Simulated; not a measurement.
## Ga2S3 (Imm2): bands and screening cutoff converge together

Can the band sum of G0W0 be converged at a fixed screening cutoff? A test on Ga2S3 (Imm2).

Program: an electronic-structure code. Level of theory: G0W0 on LDA, plane waves, PAW; PAW set soft_1. Results are calculated unless marked as measured.

## 1. Set-up

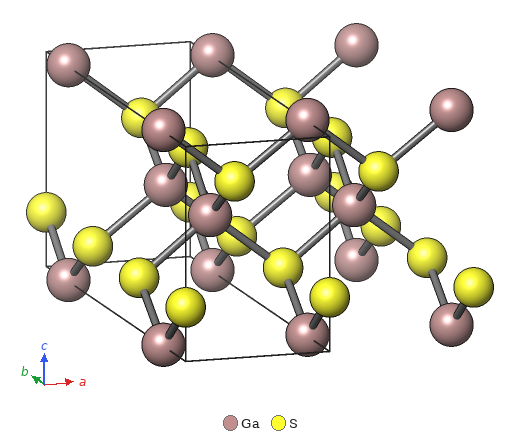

Start, viewed slightly off an axis; gallium pink, sulfur yellow. 2×1×1 cells are drawn. This picture shows the conventional cell, with its axes. Some periodic images of atoms are drawn too.

The cell and positions are those that the Materials Project relaxed with its own functionals (PBE, PBE+U or r2SCAN), kept fixed.

## 2. 87 empty bands, screening to 50 eV

G0W0 replaces the xc potential by the self-energy, built once from these orbitals. Only a window of levels is corrected, while the sums run over the empty bands that the input names. This step takes PAW set soft_1 files.

File input.yaml:

```yaml
crystal:
  lattice:
    - [-1.83633776, 5.57061928, 2.67305246]
    - [1.83633776, -5.57061928, 2.67305246]
    - [1.83633776, 5.57061928, -2.67305246]
  atoms:
    - { symbol: Ga, position: [0.16642079, 0.00736566, 0.15905513] }
    - { symbol: Ga, position: [0.84831053, 0.00736566, 0.84094487] }
    - { symbol: S, position: [0.90747666, 0.24172383, 0.66575283] }
    - { symbol: S, position: [0.575971, 0.24172383, 0.33424717] }
    - { symbol: S, position: [0.25182003, 0.25182003, 0.0] }
kpoints:
  mp_grid: { grid: [4, 4, 4] }
hamiltonian:
  xc: lda
  pseudopotentials: { kind: paw, paw: { folder: soft_1 }, xc_functional: pbe }
scf:
  occupations: { method: fixed }
gw:
  n_empty_bands: 87
  ecut_chi: 50
  qp_bands: [v2, c2]
  qp_kpoints: band_edges
  screening: { model: contour_deformation }
```

On the command line:

```sh
$ dft run input.yaml --threads 2 --pin off --max-ram 92160MiB --backend cuda --events-out ev --progress --plain --runs-dir out --devices 1 --max-vram 13GiB
```

Numbers of over 12 decimals in the logs are rounded to 6 here.

The program printed:

```text
GPUs: using 1 of 1 available (devices: 1).
Engine: dft, x86_64-unknown-linux-gnu
Pseudopotentials: kind: paw
Pseudopotential: Ga, paw, valence charge 13, recommended cutoff 420 eV (normal), soft_1/Ga.paw
Pseudopotential: S, paw, valence charge 6, recommended cutoff 420 eV (normal), soft_1/S.paw
Functional definition: SPW92
  exchange = slater_x
  correlation = pw_c
device memory: the entry about to start is reckoned to put 1.3 GiB on a device that reports 44.8 GiB free (of which the cap on the GPU budget leaves the run 13.0 GiB)
GPU FFT provider: cuFFT
GPU libraries: cuBLAS 13.8.2, cuFFT 12.4.0, cuSOLVER 12.3.4
Crystal: 5 atoms, lattice volume = 109.376 Å³
Basis set: ecut = 420 eV, 2133 PW (Γ)
Bands: 27, of which v1, the nominal top of the filled ones, is band 22 counted from 1 (21 counted from 0)
Symmetry: 4 space group operations
Space group: Imm2 (ITA 44), of the structure as read, at distance tolerance 4.8e-5 Å
k-points: 18 of 64 (time reversal used)
Non-local potential: Ga, projectors of the file, l = 0: 2, l = 1: 2, l = 2: 3, l = 3: 1
Non-local potential: S, projectors of the file, l = 0: 2, l = 1: 2, l = 2: 1
PAW form: soft (Blöchl's): semilocal exchange-correlation on the pseudo side does not see the compensation charge
PAW frozen core: Ga, regenerated for the run's functional, and the local potential with it (the file was generated under x = pbe(κ = 0.804, μ = 0.219515), c = pbe(β = 0.066725))
PAW frozen core: S, regenerated for the run's functional, and the local potential with it (the file was generated under x = pbe(κ = 0.804, μ = 0.219515), c = pbe(β = 0.066725))
PAW one-centre angular grid: Ga, 590 points (default); XC on 64 Gauss nodes
PAW one-centre angular grid: S, 110 points (default); XC on 64 Gauss nodes
Initial density: superposition of atomic densities (chi_scale 0.1, normalization cell, long waves kept (reshape's long-wave potential 0.05 eV rms))
Initial wavefunctions: pseudopotential atomic-orbital guess
GPU buffer pool allocated for 91125 grid points (all kernels)
GPU transforms: local potential and band sums: pruned to the plane-wave sphere, on 45×45×45
Functional: x = slater, c = lda
SCF iter   1: F=—  HF=-10026.405314 eV  |F-HF|=—  |Δ(HF+E_count)|=         —  Δρ=4.82e-2  dr2=1.66e0  ethr=3.10e-3  ⟨swp⟩=5.0  Hψ=1962  notcnv=0  defer=51
preconditioner: auto → Resta (q_TF=auto, 2.344 Å⁻¹)  ε∞=3.7  [insulator: Δε(μ)=1.680 eV  Ē_g=14.274 eV  n_scr=20 (ndim 8)  ℏωp=23.6 eV  f_vac=0.000  ε∞_Penn≈3.7]
SCF iter   2: F=—  HF=-10025.981974 eV  |F-HF|=—  |Δ(HF+E_count)|=   4.23e-1  Δρ=2.24e-2  dr2=4.01e-1  ethr=3.10e-3  ⟨swp⟩=3.0  Hψ=1063  notcnv=0  defer=52
SCF iter   3: F=—  HF=-10025.840784 eV  |F-HF|=—  |Δ(HF+E_count)|=   1.41e-1  Δρ=5.98e-3  dr2=3.20e-2  ethr=9.11e-4  ⟨swp⟩=2.2  Hψ=915  notcnv=0  defer=52
SCF iter   4: F=—  HF=-10025.817037 eV  |F-HF|=—  |Δ(HF+E_count)|=   2.37e-2  Δρ=1.97e-3  dr2=4.27e-3  ethr=7.28e-5  ⟨swp⟩=2.9  Hψ=925  notcnv=0  defer=53
SCF iter   5: F=—  HF=-10025.817623 eV  |F-HF|=—  |Δ(HF+E_count)|=   5.85e-4  Δρ=7.11e-4  dr2=6.53e-4  ethr=9.70e-6  ⟨swp⟩=2.1  Hψ=901  notcnv=0  defer=54
SCF iter   6: F=—  HF=-10025.817650 eV  |F-HF|=—  |Δ(HF+E_count)|=   2.74e-5  Δρ=1.51e-4  dr2=3.90e-5  ethr=1.48e-6  ⟨swp⟩=2.3  Hψ=706  notcnv=0  defer=54
SCF iter   7: F=—  HF=-10025.817659 eV  |F-HF|=—  |Δ(HF+E_count)|=   8.62e-6  Δρ=5.71e-5  dr2=4.44e-6  ethr=8.87e-8  ⟨swp⟩=2.3  Hψ=725  notcnv=0  defer=48
SCF iter   8: F=—  HF=-10025.817659 eV  |F-HF|=—  |Δ(HF+E_count)|=   2.10e-7  Δρ=1.74e-5  dr2=4.73e-7  ethr=1.01e-8  ⟨swp⟩=2.0  Hψ=661  notcnv=0  defer=48
SCF iter   9: F=-10025.817659 eV  HF=-10025.817659 eV  |F-HF|=1.18e-8  |Δ(HF+E_count)|=   1.18e-7  Δρ=4.45e-6  dr2=3.27e-8  ethr=2.27e-10  ⟨swp⟩=10.6  Hψ=2349  notcnv=0
SCF 1 converged in 9 iterations: F = -10025.817659 eV  dr2 = 3.27e-8
[...]
NSCF: frozen V_eff on 1 k-points
device memory: the entry about to start is reckoned to put 0.7 GiB on a device that reports 54.4 GiB free (of which the cap on the GPU budget leaves the run 13.0 GiB)
NSCF: frozen V_eff on 1 k-points
device memory: the entry about to start is reckoned to put 0.7 GiB on a device that reports 54.5 GiB free (of which the cap on the GPU budget leaves the run 13.0 GiB)
NSCF: frozen V_eff on 1 k-points
SCF converged after 9 iterations
Free energy (F): -10025.817659 eV
Harris-Foulkes:  -10025.817659 eV  (|F-HF|=1.18e-8)
Internal energy: -10025.817659 eV  (E = F + TS)
E sigma→0 (E₀):  -10025.817659 eV
Fermi energy:    5.509839 eV
--- Per-component energies (eV) ---
  E_band       = -200.734203
  E_kinetic    = 540.528212
  E_local      = -4060.316118  (includes V_loc(G=0)·N_el)
  E_nonlocal   = -73.004626
  E_hartree    = 2304.887803
  E_xc         = -388.845057
  E_vxc        = -359.366366  (∫ρ·V_xc dr)
  E_paw        = -5566.016089  (= ΣΔE_a)
  E_vpaw       = -858.349661  (= ΣTr[D̂ρ^β])
  E_aug_tail   = -0.000422  (compensation charges beyond the density's cutoff)
  E_ewald      = -2786.967918
  E_core_change = 3.916556  (= ΣΔE_core)
  E_smearing   = -0.000000  (= −TS)
  E_closure    = 0.000000  (closes the sum)
  Σ components = -10025.817659   (vs F -10025.817659, Δ=0.00e0)
--- Band table (eV; the first three rows and the last of 18) ---
  k-point 0: bands = [... 18 lower, 3.2905, 4.4218, 4.4980, 5.3788, 6.7587, 7.9377, 9.4786, 10.5210, ... 1 higher]
  k-point 1: bands = [... 18 lower, 2.5363, 3.6329, 3.9167, 4.3308, 8.1935, 9.1559, 9.4922, 9.7085, ... 1 higher]
  k-point 2: bands = [... 18 lower, 2.9359, 2.9545, 3.3958, 3.6351, 7.7277, 7.8402, 8.6865, 9.3800, ... 1 higher]
  k-point 17: bands = [... 18 lower, 3.2690, 3.4788, 3.5553, 5.5098, 7.5066, 7.7481, 7.8126, 10.2466, ... 1 higher]
--- G₀W₀: contour deformation, 6 samples at zero and on the imaginary axis and 1 off it, 64 q-points, 87 empty bands' worth ---
  eigenvalues of the whole cell's RPA ε∞ on this k-mesh (on a slab, of 1 + 4πα/V) = 6.0018, 6.2439, 7.4068; static W/v taken at q = 0 is 0.148521
  gw.qp_kpoints: band_edges: 10 of 18 stored k-points solved, in 1 pass; an edge of the gap read off the rows below is read off those points alone
    valence top: of the k-points left out ik 3 came nearest to being solved in a further pass, in band 22 (counted from 1, as in the quasiparticle table): it holds the edge there only if its correction is more favourable than any solved in that band by at least 0.903 eV; those differ by 0.082 eV
    conduction bottom: of the k-points left out ik 3 came nearest to being solved in a further pass, in band 23 (counted from 1, as in the quasiparticle table): it holds the edge there only if its correction is more favourable than any solved in that band by at least 0.663 eV; those differ by 0.470 eV
    ik  band        ε_KS         Σx   Σc(E_QP)       V_xc       Z   E_QP_lin       E_QP  E_QP is
     0    21      4.4980   -19.0445     2.3438   -16.5473  0.7598     4.3443     4.3447  root
     0    22      5.3788   -18.6890     2.7133   -15.7460  0.7492     5.1481     5.1491  root
     0    23      6.7587   -10.2393    -3.4469   -14.8055  0.7885     7.9032     7.8781  root
     0    24      7.9377    -8.1776    -3.9538   -13.1679  0.7868     8.9979     8.9741  root
     2    21      3.3958   -17.9781     2.8868   -14.8254  0.7435     3.1284     3.1299  root
     2    22      3.6351   -17.5981     2.9310   -14.3577  0.7332     3.3230     3.3257  root
     2    23      7.7277    -6.7332    -3.5924   -11.0600  0.7997     8.4709     8.4620  root
     2    24      7.8402    -9.0843    -3.6405   -13.8655  0.7849     9.0107     8.9809  root
     4    21      3.6737   -18.0984     2.8150   -15.0088  0.7432     3.3974     3.3991  root
     4    22      3.8536   -17.9800     2.8399   -14.8451  0.7402     3.5565     3.5586  root
     4    23      7.9802    -8.8514    -3.6735   -13.5919  0.7859     9.0716     9.0473  root
     4    24      8.1253    -9.9917    -3.6966   -14.8981  0.7792     9.3737     9.3352  root
     6    21      4.1574   -18.7812     2.4466   -16.1586  0.7579     3.9809     3.9814  root
     6    22      5.2907   -18.5115     2.7683   -15.4963  0.7472     5.0427     5.0438  root
[...]
14    24      7.7703    -8.2082    -3.8572   -13.0720  0.7883     8.7980     8.7769  root
    17    21      3.5553   -19.2705     2.4913   -16.6294  0.7616     3.4052     3.4055  root
    17    22      5.5098   -18.8299     2.7518   -15.8507  0.7493     5.2815     5.2824  root
    17    23      7.5066    -7.2647    -3.7676   -11.8986  0.7953     8.3867     8.3730  root
    17    24      7.7481   -10.5675    -3.8170   -15.6530  0.7768     9.0652     9.0165  root
```

It took 11 s on 1 × NVIDIA H100 80GB HBM3 (shared by 6 runs) with 2 threads of AMD EPYC 7R13 (Zen 3), shared host; peak memory 1.1 GiB; 11 s of CPU time.

The column dr2 measures how far the density is from self-consistency, as an energy; F and HF (Harris–Foulkes) agree once it is small.

This step gave:

* bands summed: 109
* RPA ε∞ on this mesh (eigenvalues): 6.002, 6.244, 7.407
* plane waves in the screening matrix: 87
* q-points in the mesh: 64
* G0W0 gap on the mesh: 2.596 eV
* k of the valence top: -0.5, -0.5, -0.5
* k of the conduction bottom: 0, 0, 0
* starting gap on the mesh: 1.249 eV
* Z at the valence top: 0.7493
* Z at the conduction bottom: 0.7885
* least direct G0W0 gap on the computed points: 2.729 eV

The gap on the mesh goes from 1.25 eV to 2.60 eV, a correction of +1.35 eV. Between the two edge states, bare exchange in place of the xc potential would open the gap by 7.55 eV, and correlation takes back 6.20 eV.

## 3. 456 empty bands, screening to 50 eV

Edit input.yaml of step 2 so:

```diff
@@ -19,3 +19,3 @@
 gw:
-  n_empty_bands: 87
+  n_empty_bands: 456
   ecut_chi: 50
```

The program printed:

```text
GPUs: using 1 of 1 available (devices: 1).
[...]
GPU FFT provider: cuFFT
GPU libraries: cuBLAS 13.8.2, cuFFT 12.4.0, cuSOLVER 12.3.4
Crystal: 5 atoms, lattice volume = 109.376 Å³
Basis set: ecut = 420 eV, 2133 PW (Γ)
Bands: 27, of which v1, the nominal top of the filled ones, is band 22 counted from 1 (21 counted from 0)
Symmetry: 4 space group operations
[...]
k-points: 18 of 64 (time reversal used)
[...]
2    24      7.8402    -9.0843    -3.8834   -13.8655  0.7850     8.7528     8.7381  root
[...]
17    21      3.5553   -19.2705     2.3276   -16.6294  0.7623     3.2401     3.2418  root
    17    22      5.5098   -18.8299     2.5876   -15.8507  0.7496     5.1153     5.1182  root
    17    23      7.5066    -7.2647    -3.9933   -11.8986  0.7955     8.1539     8.1472  root
    17    24      7.7481   -10.5675    -4.0635   -15.6530  0.7771     8.7919     8.7700  root
[key lines of the parts left out:]
SCF converged after 9 iterations
Free energy (F): -10025.817659 eV
Fermi energy:    5.509839 eV
```

The job ended after 55 s (1 × NVIDIA H100 80GB HBM3 (shared by 6 runs) with 2 threads; peak memory 1.6 GiB).

Numbers from this step:

```yaml
bands_summed: 478
rpa_eps_infinity_on_this_mesh_eigenvalues: 6.026, 6.279, 7.436
plane_waves_in_the_screening_matrix: 87
g0w0_gap_on_the_mesh: 2.528 eV
k_of_the_valence_top: -0.5, -0.5, -0.5
k_of_the_conduction_bottom: 0, 0, 0
starting_gap_on_the_mesh: 1.249 eV
least_direct_g0w0_gap_on_the_computed_points: 2.661 eV
```

Against the run with 4×4×4 mesh, 87 empty bands, screening to 50 eV, PAW set soft_1 files, the gap moves by −0.07 eV.

## 4. 248 empty bands, screening to 100 eV

Bands and screening cutoff are moved together, since each hides the error of the other.

Edit input.yaml of step 3 so:

```diff
@@ -19,4 +19,4 @@
 gw:
-  n_empty_bands: 456
-  ecut_chi: 50
+  n_empty_bands: 248
+  ecut_chi: 100
   qp_bands: [v2, c2]
```

The program printed:

```text
GPUs: using 1 of 1 available (devices: 1).
[...]
GPU FFT provider: cuFFT
GPU libraries: cuBLAS 13.8.2, cuFFT 12.4.0, cuSOLVER 12.3.4
Crystal: 5 atoms, lattice volume = 109.376 Å³
Basis set: ecut = 420 eV, 2133 PW (Γ)
Bands: 27, of which v1, the nominal top of the filled ones, is band 22 counted from 1 (21 counted from 0)
Symmetry: 4 space group operations
[...]
k-points: 18 of 64 (time reversal used)
[...]
2    24      7.8402    -9.0843    -3.9639   -13.8655  0.7815     8.6692     8.6575  root
[...]
17    21      3.5553   -19.2705     2.1360   -16.6294  0.7558     3.0457     3.0502  root
    17    22      5.5098   -18.8299     2.3881   -15.8507  0.7427     4.9116     4.9187  root
    17    23      7.5066    -7.2647    -4.0029   -11.8986  0.7934     8.1441     8.1376  root
    17    24      7.7481   -10.5675    -4.1878   -15.6530  0.7717     8.6614     8.6457  root
[key lines of the parts left out:]
SCF converged after 9 iterations
Free energy (F): -10025.817659 eV
Fermi energy:    5.509839 eV
```

Wall time 22 s (1 × NVIDIA H100 80GB HBM3 (shared by 6 runs) with 2 threads); peak memory 1.4 GiB; 34 s of CPU time.

The G0W0 gap on the mesh is 2.632 eV.

## 5. 1290 empty bands, screening to 100 eV

Edit input.yaml of step 4 so:

```diff
@@ -19,3 +19,3 @@
 gw:
-  n_empty_bands: 248
+  n_empty_bands: 1290
   ecut_chi: 100
```

The program printed:

```text
GPUs: using 1 of 1 available (devices: 1).
[...]
GPU FFT provider: cuFFT
GPU libraries: cuBLAS 13.8.2, cuFFT 12.4.0, cuSOLVER 12.3.4
Crystal: 5 atoms, lattice volume = 109.376 Å³
Basis set: ecut = 420 eV, 2133 PW (Γ)
Bands: 27, of which v1, the nominal top of the filled ones, is band 22 counted from 1 (21 counted from 0)
Symmetry: 4 space group operations
[...]
k-points: 18 of 64 (time reversal used)
[...]
2    24      7.8402    -9.0843    -4.1106   -13.8655  0.7815     8.5180     8.5107  root
[...]
17    21      3.5553   -19.2705     2.0309   -16.6294  0.7559     2.9384     2.9451  root
    17    22      5.5098   -18.8299     2.2922   -15.8507  0.7427     4.8131     4.8228  root
    17    23      7.5066    -7.2647    -4.1101   -11.8986  0.7936     8.0347     8.0305  root
    17    24      7.7481   -10.5675    -4.3516   -15.6530  0.7719     8.4913     8.4819  root
[key lines of the parts left out:]
SCF converged after 9 iterations
Free energy (F): -10025.817659 eV
Fermi energy:    5.509839 eV
```

Run time: 2.7 min. Hardware: 1 × NVIDIA H100 80GB HBM3 (shared by 6 runs) with 2 threads; peak memory 3.4 GiB.

The G0W0 gap on the mesh is 2.580 eV.

## 6. 87 empty bands, screening to 150 eV

Edit input.yaml of step 5 so:

```diff
@@ -19,4 +19,4 @@
 gw:
-  n_empty_bands: 1290
-  ecut_chi: 100
+  n_empty_bands: 87
+  ecut_chi: 150
   qp_bands: [v2, c2]
```

The program printed:

```text
GPUs: using 1 of 1 available (devices: 1).
[...]
GPU FFT provider: cuFFT
GPU libraries: cuBLAS 13.8.2, cuFFT 12.4.0, cuSOLVER 12.3.4
Crystal: 5 atoms, lattice volume = 109.376 Å³
Basis set: ecut = 420 eV, 2133 PW (Γ)
Bands: 27, of which v1, the nominal top of the filled ones, is band 22 counted from 1 (21 counted from 0)
Symmetry: 4 space group operations
[...]
k-points: 18 of 64 (time reversal used)
[...]
2    24      7.8402    -9.0843    -3.6429   -13.8655  0.7819     9.0078     8.9785  root
[...]
17    21      3.5553   -19.2705     2.4093   -16.6294  0.7553     3.3226     3.3235  root
    17    22      5.5098   -18.8299     2.6507   -15.8507  0.7421     5.1792     5.1813  root
    17    23      7.5066    -7.2647    -3.7331   -11.8986  0.7938     8.4225     8.4074  root
    17    24      7.7481   -10.5675    -3.8568   -15.6530  0.7719     9.0181     8.9766  root
[key lines of the parts left out:]
SCF converged after 9 iterations
Free energy (F): -10025.817659 eV
Fermi energy:    5.509839 eV
```

Wall time 19 s (1 × NVIDIA H100 80GB HBM3 (shared by 6 runs) with 2 threads); peak memory 1.6 GiB; 27 s of CPU time.

The G0W0 gap on the mesh is 2.662 eV.

## 7. 456 empty bands, screening to 150 eV

Edit input.yaml of step 6 so:

```diff
@@ -19,3 +19,3 @@
 gw:
-  n_empty_bands: 87
+  n_empty_bands: 456
   ecut_chi: 150
```

The program printed:

```text
GPUs: using 1 of 1 available (devices: 1).
[...]
GPU FFT provider: cuFFT
GPU libraries: cuBLAS 13.8.2, cuFFT 12.4.0, cuSOLVER 12.3.4
Crystal: 5 atoms, lattice volume = 109.376 Å³
Basis set: ecut = 420 eV, 2133 PW (Γ)
Bands: 27, of which v1, the nominal top of the filled ones, is band 22 counted from 1 (21 counted from 0)
Symmetry: 4 space group operations
[...]
k-points: 18 of 64 (time reversal used)
[...]
2    24      7.8402    -9.0843    -4.0974   -13.8655  0.7807     8.5316     8.5240  root
[...]
17    21      3.5553   -19.2705     1.9676   -16.6294  0.7543     2.8735     2.8818  root
    17    22      5.5098   -18.8299     2.2180   -15.8507  0.7410     4.7363     4.7485  root
    17    23      7.5066    -7.2647    -4.0947   -11.8986  0.7930     8.0504     8.0458  root
    17    24      7.7481   -10.5675    -4.3573   -15.6530  0.7708     8.4855     8.4761  root
[key lines of the parts left out:]
SCF converged after 9 iterations
Free energy (F): -10025.817659 eV
Fermi energy:    5.509839 eV
```

Run time: 39 s. Hardware: 1 × NVIDIA H100 80GB HBM3 (shared by 6 runs) with 2 threads; peak memory 2 GiB.

The G0W0 gap on the mesh is 2.641 eV.

(Continued in part 2 of 2.)

[Paths, hosts, dates, memory and timing lines, banners, echoed tables and standing remarks are left out of the program output.]

[Logs are printed without paths, hosts, clocks, repeated set-up lines and the standing remarks that a program may print on its own settings, such as how far it seeks lower states.]

[Runs of the session that timed out or met a known fault of the program may be left out.]

[Cells called generated may have been cut or substituted from an entry of the Crystallography Open Database or the Materials Project.]

[Hosts, paths, dates, database ids (printed as entryN), source tags and the programs' standing remarks are cut or masked in the printed files.]
